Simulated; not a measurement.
CH₄N: several calculations on one system

### Relaxation

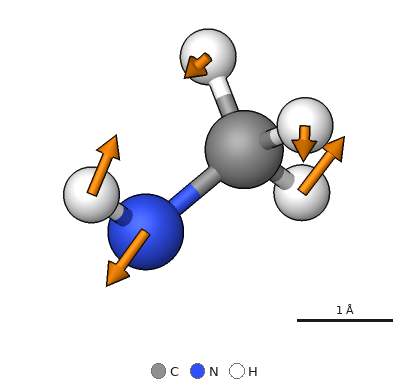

A relaxation of CH4N (multiplicity 2). The starting structure is drawn; orange arrows show the displacements, magnified 20 times. The two geometries are superimposed by the best rigid fit.

A ball-and-stick model, seen from a free direction.

The run was meant to prepare an end point of a later path (torsion) calculation, from a guessed geometry; whether the relaxed structure still is that end point isn't judged here.

These are results of an electronic-structure code, UKS BHLYP-D4/def2-SVP, not measurements.

The input:
```yaml
crystal:
  periodic: [false, false, false]
  atoms:
    - { symbol: C, position_ang: [-0.06649, -0.27143, -0.23689] }
    - { symbol: "N", position_ang: [-0.27609, 0.41603, 0.95763] }
    - { symbol: H, position_ang: [-0.25782, 0.36615, -1.11783] }
    - { symbol: H, position_ang: [-0.72309, -1.14201, -0.27324] }
    - { symbol: H, position_ang: [0.9823, -0.59295, -0.35893] }
    - { symbol: H, position_ang: [0.34119, 1.22421, 1.02926] }
magnetization:
  spin_polarized: true
  initial_magnetization: 1
basis:
  gaussian: { orbitals: def2-SVP }
hamiltonian:
  xc: { name: BHLYP }
  dispersion: d4
relax:
  f_tol: 0.015
  max_steps: 40
```

Launched with:
```bash
dft run input.yaml --threads 1 --pin off --max-ram 2048MiB --backend cpu --events-out ev --progress --plain --runs-dir out
```

Q: What did the optimiser do to the structure, and how much energy did it gain?

A: Over 3 geometry steps the energy falls by 3.40 kJ/mol. The largest force component goes from 1.3 to 0.0083 eV/Å. The largest move after the best rigid fit is that of H4, 0.038 Å. By element the largest moves are H 0.038 Å, N 0.037 Å, C 0.002 Å. Among the contacts that change: C1–N2 1.394 → 1.428 Å. Bond angles that change, for instance: C1–N2–H6 111.1° → 106.9°. Cost: 5.2 s on 1 thread of Intel(R) Xeon(R) 6975P-C (Granite Rapids), on a shared host, peak memory 0.14 GiB.

### Relaxation

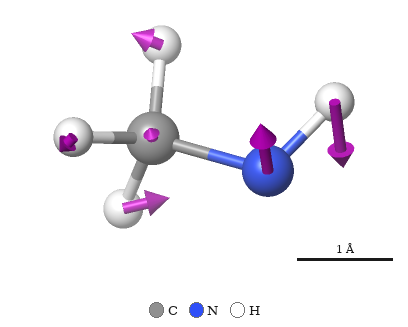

A relaxation of CH4N (multiplicity 2). The starting structure is drawn; purple arrows show the displacements, 2 times their true length. The two geometries are superimposed by the best rigid fit.

Style: ball-and-stick. Shown at a tilt.

The run was meant to prepare an end point of a later path (torsion) calculation, from a guessed geometry; whether the relaxed structure still is that end point isn't judged here.

Computed with UKS BHLYP-D4/def2-SVP. Settings: collinear spin; force threshold 0.015 eV/Å; at most 40 steps.

### What happened in the run?

After 11 accepted moves (13 points after the start) the energy has fallen by 13.3 kJ/mol. The largest force component goes from 1.3 to 0.0087 eV/Å. The line search rejected the trial steps at points 5, 7 of the run, counted from 0. The largest move after the best rigid fit is that of an H atom, 0.43 Å. Largest moves by element: H 0.43 Å, N 0.34 Å, C 0.08 Å. Some distances before and after: C–N 1.394 → 1.428 Å, C–H 1.104 → 1.093 Å, C–H 1.091 → 1.101 Å. Bond angles that change, for instance: C–N–H 111.1° → 106.9°, H–C–H 104.2° → 108.1°, H–C–H 109.3° → 105.9°. Among other motions, groups turn about C–N by about 60°.

### Path

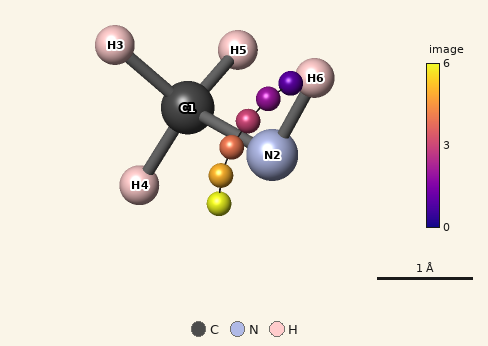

A search for the minimum-energy path of CH4N (multiplicity 2) by the nudged elastic band. Images are numbered from 0 (start) to 6 (end). The start is drawn whole; smaller spheres mark the moving atoms (H) in the later images, joined by lines and coloured by the number of the image. The picture is a ball-and-stick view, seen from a free direction.

Computed with an electronic-structure code, UKS BHLYP-D4/def2-SVP. Run with 5 movable images; climbing image; force threshold 0.03 eV/Å; iteration limit 60; starting path through a guess of the saddle point.

**Describe the path and its energy.**

The motion is a rotation about the C1–N2 bond by about 120°. No bond forms or breaks between the ends. Bond angles that change up to the highest image, for instance: N2–C1–H3 111.5° → 116.5°, H4–C1–H5 108.2° → 105.0°. The barrier is about 0.045 eV in both directions, with image 3 at the top; the ends have the same energy. The band converged in 5 iterations. The largest component of the band force went from 11 to 0.012 eV/Å. The climbing image converged on the top of the path. Its vibrational analysis gives one imaginary mode (288i cm⁻¹), as a transition state must have.

The run took 25 s on 1 thread of Intel(R) Xeon(R) 6975P-C (Granite Rapids), with other jobs on the host, peak memory 0.14 GiB.
